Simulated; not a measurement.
**Run report: GeH$_{6}$S, molecular dynamics (part 1 of 3)**

GeH$_{6}$S, computed with RKS PBE0-D4/def2-SVP.

It belongs to a series of runs on one base structure; here: dynamics from the highest image of the converged band.

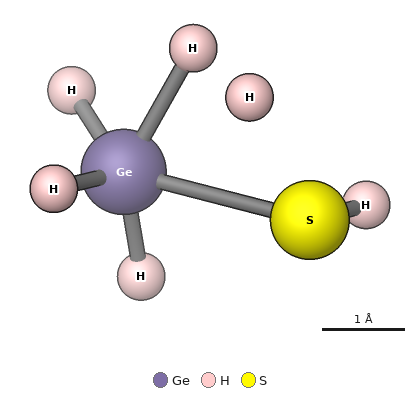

**Figure 1.** The starting structure (ball-and-stick view, seen at a tilt). Sticks mark near contacts.

Input:
```yaml
crystal:
  periodic: [false, false, false]
  atoms:
    - { symbol: Ge, position_ang: [-0.195909, 0.016426, -0.178457] }
    - { symbol: H, position_ang: [-0.216558, 0.210396, 1.654116] }
    - { symbol: H, position_ang: [1.236309, -0.518589, 0.102789] }
    - { symbol: H, position_ang: [-0.211286, 1.511259, -0.502106] }
    - { symbol: H, position_ang: [-0.718943, -0.881151, -1.323855] }
    - { symbol: S, position_ang: [-2.671159, -0.030645, 0.766786] }
    - { symbol: H, position_ang: [-2.591731, -1.357732, 1.012526] }
    - { symbol: H, position_ang: [-1.201226, 0.177236, 1.587101] }
basis:
  gaussian: { orbitals: def2-SVP }
hamiltonian:
  xc: pbe0
  dispersion: d4
md:
  timestep: 0.5
  n_steps: 200
  ensemble: nve
  temperature: 100.0
  initial_velocities: maxwell_boltzmann
  seed: 5791
```

Machine: 1 thread of Arm Neoverse V1, 24 GiB of memory available, shared host.

Command:
```bash
dft run input.yaml --threads 1 --pin off --max-ram 2048MiB --backend cpu --events-out ev --progress --plain --runs-dir out
```

What the program printed:
```
Engine: dft, aarch64-unknown-linux-gnu
Functional definition: PBE0
  parameter a = 0.25
  parameter kappa = 0.804
  parameter beta = 0.06672455060314922
  exchange = (1 - a)*pbe_x(kappa = kappa, mu = beta*pi^2/3) + a*exact_x
  correlation = pbe_c(beta = beta)
845 factors; integrals over basis functions are off by at most 5.7e-4 eV
mean field evaluation 1: about -67426.4766 eV, gradient 1.8e1 eV
mean field evaluation 2: about -67426.3337 eV, gradient 1.9e1 eV
mean field evaluation 4: about -67426.9976 eV, gradient 9.2e-1 eV
mean field evaluation 8: about -67426.9992 eV, gradient 7.0e-3 eV
mean field -67426.99917466 eV, -2477.8965160072 hartree, gradient 5.8e-5 eV, S^2 0.000000; 0 other end points of the search recorded, 0 dependent functions left out
the calculation of the forces begins
reference -67426.99919883 eV, -2477.8965168953 hartree; 27, 27 occupied and 53, 53 virtual orbitals, 845 factors
md step     0: t =     0.00 fs  T =   100.0 K  F+E_penalty+E_count = -67427.11436593 eV  E_kin = 0.077556 eV  conserved = -67427.03680993 eV  (22 SCF iters)
these checks for a lower state are left out or cut short: starts, cluster_reference, orbital_swaps, neighbouring_geometries, increment
845 factors; integrals over basis functions are off by at most 5.8e-4 eV
mean field evaluation 16: about -67426.9982 eV, gradient 2.1e-2 eV
mean field -67426.99820788 eV, -2477.8964804787 hartree, gradient 6.1e-5 eV, S^2 0.000000; 0 other end points of the search recorded, 0 dependent functions left out
the calculation of the forces begins
reference -67426.99823204 eV, -2477.8964813667 hartree; 27, 27 occupied and 53, 53 virtual orbitals, 845 factors
md step     1: t =     0.50 fs  T =    98.6 K  F+E_penalty+E_count = -67427.11324316 eV  E_kin = 0.076445 eV  conserved = -67427.03679865 eV  (24 SCF iters)
[... from here on the SCF iterations and repeated set-up lines of each step are left out, up to the last step ...]
md step     2: t =     1.00 fs  T =    94.4 K  F+E_penalty+E_count = -67427.10998131 eV  E_kin = 0.073212 eV  conserved = -67427.03676937 eV  (24 SCF iters)
md step     3: t =     1.50 fs  T =    88.1 K  F+E_penalty+E_count = -67427.10503731 eV  E_kin = 0.068310 eV  conserved = -67427.03672728 eV  (22 SCF iters)
md step     4: t =     2.00 fs  T =    80.4 K  F+E_penalty+E_count = -67427.09906711 eV  E_kin = 0.062387 eV  conserved = -67427.03668044 eV  (22 SCF iters)
md step     5: t =     2.50 fs  T =    72.4 K  F+E_penalty+E_count = -67427.09280954 eV  E_kin = 0.056174 eV  conserved = -67427.03663580 eV  (22 SCF iters)
md step     6: t =     3.00 fs  T =    64.9 K  F+E_penalty+E_count = -67427.08696817 eV  E_kin = 0.050368 eV  conserved = -67427.03660027 eV  (23 SCF iters)
md step     7: t =     3.50 fs  T =    58.7 K  F+E_penalty+E_count = -67427.08210361 eV  E_kin = 0.045525 eV  conserved = -67427.03657882 eV  (22 SCF iters)
md step     8: t =     4.00 fs  T =    54.1 K  F+E_penalty+E_count = -67427.07855700 eV  E_kin = 0.041984 eV  conserved = -67427.03657320 eV  (22 SCF iters)
md step     9: t =     4.50 fs  T =    51.4 K  F+E_penalty+E_count = -67427.07641817 eV  E_kin = 0.039836 eV  conserved = -67427.03658257 eV  (22 SCF iters)
md step    10: t =     5.00 fs  T =    50.2 K  F+E_penalty+E_count = -67427.07554010 eV  E_kin = 0.038937 eV  conserved = -67427.03660320 eV  (22 SCF iters)
md step    11: t =     5.50 fs  T =    50.2 K  F+E_penalty+E_count = -67427.07559840 eV  E_kin = 0.038969 eV  conserved = -67427.03662927 eV  (23 SCF iters)
md step    12: t =     6.00 fs  T =    51.0 K  F+E_penalty+E_count = -67427.07618285 eV  E_kin = 0.039529 eV  conserved = -67427.03665403 eV  (23 SCF iters)
md step    13: t =     6.50 fs  T =    51.9 K  F+E_penalty+E_count = -67427.07690288 eV  E_kin = 0.040232 eV  conserved = -67427.03667104 eV  (25 SCF iters)
md step    14: t =     7.00 fs  T =    52.6 K  F+E_penalty+E_count = -67427.07748589 eV  E_kin = 0.040810 eV  conserved = -67427.03667617 eV  (25 SCF iters)
md step    15: t =     7.50 fs  T =    53.1 K  F+E_penalty+E_count = -67427.07784409 eV  E_kin = 0.041176 eV  conserved = -67427.03666817 eV  (25 SCF iters)
md step    16: t =     8.00 fs  T =    53.4 K  F+E_penalty+E_count = -67427.07809372 eV  E_kin = 0.041445 eV  conserved = -67427.03664861 eV  (25 SCF iters)
md step    17: t =     8.50 fs  T =    54.0 K  F+E_penalty+E_count = -67427.07852325 eV  E_kin = 0.041900 eV  conserved = -67427.03662279 eV  (25 SCF iters)
md step    18: t =     9.00 fs  T =    55.3 K  F+E_penalty+E_count = -67427.07951847 eV  E_kin = 0.042922 eV  conserved = -67427.03659636 eV  (24 SCF iters)
md step    19: t =     9.50 fs  T =    57.9 K  F+E_penalty+E_count = -67427.08147810 eV  E_kin = 0.044905 eV  conserved = -67427.03657312 eV  (25 SCF iters)
md step    20: t =    10.00 fs  T =    62.1 K  F+E_penalty+E_count = -67427.08475276 eV  E_kin = 0.048199 eV  conserved = -67427.03655416 eV  (25 SCF iters)
md step    21: t =    10.50 fs  T =    68.5 K  F+E_penalty+E_count = -67427.08963030 eV  E_kin = 0.053093 eV  conserved = -67427.03653726 eV  (25 SCF iters)
md step    22: t =    11.00 fs  T =    77.2 K  F+E_penalty+E_count = -67427.09637413 eV  E_kin = 0.059857 eV  conserved = -67427.03651744 eV  (25 SCF iters)
md step    23: t =    11.50 fs  T =    88.7 K  F+E_penalty+E_count = -67427.10530152 eV  E_kin = 0.068812 eV  conserved = -67427.03648926 eV  (23 SCF iters)
md step    24: t =    12.00 fs  T =   103.7 K  F+E_penalty+E_count = -67427.11687268 eV  E_kin = 0.080425 eV  conserved = -67427.03644794 eV  (23 SCF iters)
md step    25: t =    12.50 fs  T =   123.0 K  F+E_penalty+E_count = -67427.13176429 eV  E_kin = 0.095372 eV  conserved = -67427.03639232 eV  (23 SCF iters)
md step    26: t =    13.00 fs  T =   147.7 K  F+E_penalty+E_count = -67427.15089777 eV  E_kin = 0.114573 eV  conserved = -67427.03632510 eV  (24 SCF iters)
md step    27: t =    13.50 fs  T =   179.4 K  F+E_penalty+E_count = -67427.17540687 eV  E_kin = 0.139153 eV  conserved = -67427.03625403 eV  (24 SCF iters)
md step    28: t =    14.00 fs  T =   219.6 K  F+E_penalty+E_count = -67427.20652792 eV  E_kin = 0.170334 eV  conserved = -67427.03619388 eV  (24 SCF iters)
md step    29: t =    14.50 fs  T =   269.8 K  F+E_penalty+E_count = -67427.24539243 eV  E_kin = 0.209225 eV  conserved = -67427.03616777 eV  (24 SCF iters)
md step    30: t =    15.00 fs  T =   330.7 K  F+E_penalty+E_count = -67427.29270023 eV  E_kin = 0.256493 eV  conserved = -67427.03620710 eV  (24 SCF iters)
md step    31: t =    15.50 fs  T =   402.2 K  F+E_penalty+E_count = -67427.34826674 eV  E_kin = 0.311915 eV  conserved = -67427.03635195 eV  (23 SCF iters)
md step    32: t =    16.00 fs  T =   482.0 K  F+E_penalty+E_count = -67427.41047286 eV  E_kin = 0.373834 eV  conserved = -67427.03663899 eV  (23 SCF iters, 3 dispersion substeps)
md step    33: t =    16.50 fs  T =   565.6 K  F+E_penalty+E_count = -67427.47576167 eV  E_kin = 0.438677 eV  conserved = -67427.03708466 eV  (23 SCF iters, 3 dispersion substeps)
md step    34: t =    17.00 fs  T =   645.8 K  F+E_penalty+E_count = -67427.53850003 eV  E_kin = 0.500851 eV  conserved = -67427.03764888 eV  (23 SCF iters, 3 dispersion substeps)
md step    35: t =    17.50 fs  T =   713.6 K  F+E_penalty+E_count = -67427.59166322 eV  E_kin = 0.553458 eV  conserved = -67427.03820500 eV  (22 SCF iters, 3 dispersion substeps)
md step    36: t =    18.00 fs  T =   761.0 K  F+E_penalty+E_count = -67427.62876505 eV  E_kin = 0.590223 eV  conserved = -67427.03854184 eV  (23 SCF iters, 3 dispersion substeps)
md step    37: t =    18.50 fs  T =   784.6 K  F+E_penalty+E_count = -67427.64692269 eV  E_kin = 0.608481 eV  conserved = -67427.03844208 eV  (22 SCF iters, 3 dispersion substeps)
md step    38: t =    19.00 fs  T =   789.1 K  F+E_penalty+E_count = -67427.64983160 eV  E_kin = 0.611985 eV  conserved = -67427.03784688 eV  (22 SCF iters, 3 dispersion substeps)
md step    39: t =    19.50 fs  T =   788.2 K  F+E_penalty+E_count = -67427.64829916 eV  E_kin = 0.611306 eV  conserved = -67427.03699291 eV  (24 SCF iters, 3 dispersion substeps)
md step    40: t =    20.00 fs  T =   799.6 K  F+E_penalty+E_count = -67427.65649524 eV  E_kin = 0.620152 eV  conserved = -67427.03634278 eV  (22 SCF iters, 3 dispersion substeps)
md step    41: t =    20.50 fs  T =   836.6 K  F+E_penalty+E_count = -67427.68513188 eV  E_kin = 0.648872 eV  conserved = -67427.03626007 eV  (22 SCF iters, 3 dispersion substeps)
md step    42: t =    21.00 fs  T =   901.9 K  F+E_penalty+E_count = -67427.73620984 eV  E_kin = 0.699495 eV  conserved = -67427.03671440 eV  (22 SCF iters, 3 dispersion substeps)
md step    43: t =    21.50 fs  T =   987.7 K  F+E_penalty+E_count = -67427.80339025 eV  E_kin = 0.766038 eV  conserved = -67427.03735190 eV  (22 SCF iters, 3 dispersion substeps)
md step    44: t =    22.00 fs  T =  1082.1 K  F+E_penalty+E_count = -67427.87704923 eV  E_kin = 0.839214 eV  conserved = -67427.03783550 eV  (22 SCF iters, 3 dispersion substeps)
md step    45: t =    22.50 fs  T =  1174.9 K  F+E_penalty+E_count = -67427.94929457 eV  E_kin = 0.911221 eV  conserved = -67427.03807329 eV  (22 SCF iters, 3 dispersion substeps)
md step    46: t =    23.00 fs  T =  1260.4 K  F+E_penalty+E_count = -67428.01563937 eV  E_kin = 0.977479 eV  conserved = -67427.03816074 eV  (22 SCF iters, 3 dispersion substeps)
md step    47: t =    23.50 fs  T =  1335.4 K  F+E_penalty+E_count = -67428.07391614 eV  E_kin = 1.035712 eV  conserved = -67427.03820435 eV  (22 SCF iters, 3 dispersion substeps)
md step    48: t =    24.00 fs  T =  1398.5 K  F+E_penalty+E_count = -67428.12282505 eV  E_kin = 1.084596 eV  conserved = -67427.03822913 eV  (22 SCF iters, 3 dispersion substeps)
md step    49: t =    24.50 fs  T =  1448.4 K  F+E_penalty+E_count = -67428.16154185 eV  E_kin = 1.123347 eV  conserved = -67427.03819484 eV  (21 SCF iters, 3 dispersion substeps)
md step    50: t =    25.00 fs  T =  1485.6 K  F+E_penalty+E_count = -67428.19022872 eV  E_kin = 1.152166 eV  conserved = -67427.03806266 eV  (22 SCF iters, 3 dispersion substeps)
md step    51: t =    25.50 fs  T =  1512.1 K  F+E_penalty+E_count = -67428.21057408 eV  E_kin = 1.172742 eV  conserved = -67427.03783216 eV  (22 SCF iters, 3 dispersion substeps)
md step    52: t =    26.00 fs  T =  1532.1 K  F+E_penalty+E_count = -67428.22578272 eV  E_kin = 1.188238 eV  conserved = -67427.03754425 eV  (23 SCF iters, 3 dispersion substeps)
md step    53: t =    26.50 fs  T =  1550.7 K  F+E_penalty+E_count = -67428.23995764 eV  E_kin = 1.202696 eV  conserved = -67427.03726178 eV  (23 SCF iters, 3 dispersion substeps)
md step    54: t =    27.00 fs  T =  1573.2 K  F+E_penalty+E_count = -67428.25714348 eV  E_kin = 1.220095 eV  conserved = -67427.03704799 eV  (22 SCF iters, 3 dispersion substeps)
md step    55: t =    27.50 fs  T =  1603.2 K  F+E_penalty+E_count = -67428.28034644 eV  E_kin = 1.243392 eV  conserved = -67427.03695453 eV  (23 SCF iters, 3 dispersion substeps)
md step    56: t =    28.00 fs  T =  1642.3 K  F+E_penalty+E_count = -67428.31074389 eV  E_kin = 1.273735 eV  conserved = -67427.03700868 eV  (23 SCF iters, 3 dispersion substeps)
md step    57: t =    28.50 fs  T =  1689.1 K  F+E_penalty+E_count = -67428.34724087 eV  E_kin = 1.310029 eV  conserved = -67427.03721156 eV  (23 SCF iters, 3 dispersion substeps)
md step    58: t =    29.00 fs  T =  1739.3 K  F+E_penalty+E_count = -67428.38647553 eV  E_kin = 1.348949 eV  conserved = -67427.03752650 eV  (23 SCF iters, 3 dispersion substeps)
md step    59: t =    29.50 fs  T =  1786.5 K  F+E_penalty+E_count = -67428.42342416 eV  E_kin = 1.385555 eV  conserved = -67427.03786889 eV  (23 SCF iters, 3 dispersion substeps)
md step    60: t =    30.00 fs  T =  1824.0 K  F+E_penalty+E_count = -67428.45273735 eV  E_kin = 1.414633 eV  conserved = -67427.03810429 eV  (22 SCF iters, 3 dispersion substeps)
md step    61: t =    30.50 fs  T =  1847.3 K  F+E_penalty+E_count = -67428.47079199 eV  E_kin = 1.432716 eV  conserved = -67427.03807600 eV  (23 SCF iters, 3 dispersion substeps)
md step    62: t =    31.00 fs  T =  1857.1 K  F+E_penalty+E_count = -67428.47799032 eV  E_kin = 1.440309 eV  conserved = -67427.03768170 eV  (22 SCF iters, 3 dispersion substeps)
md step    63: t =    31.50 fs  T =  1860.8 K  F+E_penalty+E_count = -67428.48014275 eV  E_kin = 1.443156 eV  conserved = -67427.03698718 eV  (22 SCF iters, 3 dispersion substeps)
md step    64: t =    32.00 fs  T =  1871.0 K  F+E_penalty+E_count = -67428.48738337 eV  E_kin = 1.451111 eV  conserved = -67427.03627259 eV  (21 SCF iters, 3 dispersion substeps)
md step    65: t =    32.50 fs  T =  1900.6 K  F+E_penalty+E_count = -67428.50998839 eV  E_kin = 1.474053 eV  conserved = -67427.03593514 eV  (21 SCF iters, 3 dispersion substeps)
md step    66: t =    33.00 fs  T =  1955.2 K  F+E_penalty+E_count = -67428.55265213 eV  E_kin = 1.516414 eV  conserved = -67427.03623863 eV  (21 SCF iters, 3 dispersion substeps)
md step    67: t =    33.50 fs  T =  2029.1 K  F+E_penalty+E_count = -67428.61077818 eV  E_kin = 1.573673 eV  conserved = -67427.03710499 eV  (21 SCF iters, 3 dispersion substeps)
md step    68: t =    34.00 fs  T =  2106.2 K  F+E_penalty+E_count = -67428.67162896 eV  E_kin = 1.633462 eV  conserved = -67427.03816681 eV  (21 SCF iters, 3 dispersion substeps)
md step    69: t =    34.50 fs  T =  2167.0 K  F+E_penalty+E_count = -67428.71964793 eV  E_kin = 1.680638 eV  conserved = -67427.03900977 eV  (21 SCF iters, 3 dispersion substeps)
md step    70: t =    35.00 fs  T =  2196.0 K  F+E_penalty+E_count = -67428.74254052 eV  E_kin = 1.703160 eV  conserved = -67427.03938032 eV  (22 SCF iters, 3 dispersion substeps)
md step    71: t =    35.50 fs  T =  2186.7 K  F+E_penalty+E_count = -67428.73514676 eV  E_kin = 1.695923 eV  conserved = -67427.03922408 eV  (22 SCF iters, 3 dispersion substeps)
md step    72: t =    36.00 fs  T =  2142.6 K  F+E_penalty+E_count = -67428.70036964 eV  E_kin = 1.661741 eV  conserved = -67427.03862904 eV  (21 SCF iters, 3 dispersion substeps)
md step    73: t =    36.50 fs  T =  2076.1 K  F+E_penalty+E_count = -67428.64787943 eV  E_kin = 1.610115 eV  conserved = -67427.03776417 eV  (22 SCF iters, 3 dispersion substeps)
md step    74: t =    37.00 fs  T =  2004.5 K  F+E_penalty+E_count = -67428.59147649 eV  E_kin = 1.554628 eV  conserved = -67427.03684806 eV  (21 SCF iters, 3 dispersion substeps)
md step    75: t =    37.50 fs  T =  1946.4 K  F+E_penalty+E_count = -67428.54567155 eV  E_kin = 1.509558 eV  conserved = -67427.03611349 eV  (21 SCF iters, 3 dispersion substeps)
md step    76: t =    38.00 fs  T =  1916.5 K  F+E_penalty+E_count = -67428.52210724 eV  E_kin = 1.486368 eV  conserved = -67427.03573924 eV  (22 SCF iters, 3 dispersion substeps)
md step    77: t =    38.50 fs  T =  1922.5 K  F+E_penalty+E_count = -67428.52682166 eV  E_kin = 1.491039 eV  conserved = -67427.03578283 eV  (22 SCF iters, 3 dispersion substeps)
md step    78: t =    39.00 fs  T =  1964.0 K  F+E_penalty+E_count = -67428.55933635 eV  E_kin = 1.523171 eV  conserved = -67427.03616507 eV  (21 SCF iters, 3 dispersion substeps)
md step    79: t =    39.50 fs  T =  2033.5 K  F+E_penalty+E_count = -67428.61381000 eV  E_kin = 1.577092 eV  conserved = -67427.03671836 eV  (22 SCF iters, 3 dispersion substeps)
md step    80: t =    40.00 fs  T =  2120.0 K  F+E_penalty+E_count = -67428.68150041 eV  E_kin = 1.644220 eV  conserved = -67427.03728028 eV  (23 SCF iters, 3 dispersion substeps)
md step    81: t =    40.50 fs  T =  2211.9 K  F+E_penalty+E_count = -67428.75323514 eV  E_kin = 1.715480 eV  conserved = -67427.03775525 eV  (22 SCF iters, 3 dispersion substeps)
md step    82: t =    41.00 fs  T =  2298.8 K  F+E_penalty+E_count = -67428.82095225 eV  E_kin = 1.782828 eV  conserved = -67427.03812445 eV  (22 SCF iters, 3 dispersion substeps)
md step    83: t =    41.50 fs  T =  2372.1 K  F+E_penalty+E_count = -67428.87813009 eV  E_kin = 1.839719 eV  conserved = -67427.03841098 eV  (22 SCF iters, 3 dispersion substeps)
md step    84: t =    42.00 fs  T =  2425.3 K  F+E_penalty+E_count = -67428.91957470 eV  E_kin = 1.880942 eV  conserved = -67427.03863266 eV  (21 SCF iters, 3 dispersion substeps)
md step    85: t =    42.50 fs  T =  2453.1 K  F+E_penalty+E_count = -67428.94126527 eV  E_kin = 1.902505 eV  conserved = -67427.03876074 eV  (22 SCF iters, 3 dispersion substeps)
md step    86: t =    43.00 fs  T =  2452.6 K  F+E_penalty+E_count = -67428.94083831 eV  E_kin = 1.902128 eV  conserved = -67427.03871064 eV  (21 SCF iters, 3 dispersion substeps)
md step    87: t =    43.50 fs  T =  2424.7 K  F+E_penalty+E_count = -67428.91885734 eV  E_kin = 1.880489 eV  conserved = -67427.03836825 eV  (21 SCF iters, 3 dispersion substeps)
md step    88: t =    44.00 fs  T =  2376.0 K  F+E_penalty+E_count = -67428.88040200 eV  E_kin = 1.842724 eV  conserved = -67427.03767751 eV  (21 SCF iters, 3 dispersion substeps)
md step    89: t =    44.50 fs  T =  2319.6 K  F+E_penalty+E_count = -67428.83573913 eV  E_kin = 1.798996 eV  conserved = -67427.03674311 eV  (21 SCF iters, 3 dispersion substeps)
md step    90: t =    45.00 fs  T =  2272.9 K  F+E_penalty+E_count = -67428.79862697 eV  E_kin = 1.762759 eV  conserved = -67427.03586826 eV  (23 SCF iters, 3 dispersion substeps)
```

The PBE0-D4/def2-SVP dynamics run behind this (8 atoms in its input) took 9.6 min (wall time) on one thread of Arm Neoverse V1. The machine was shared, and the program was a development build.
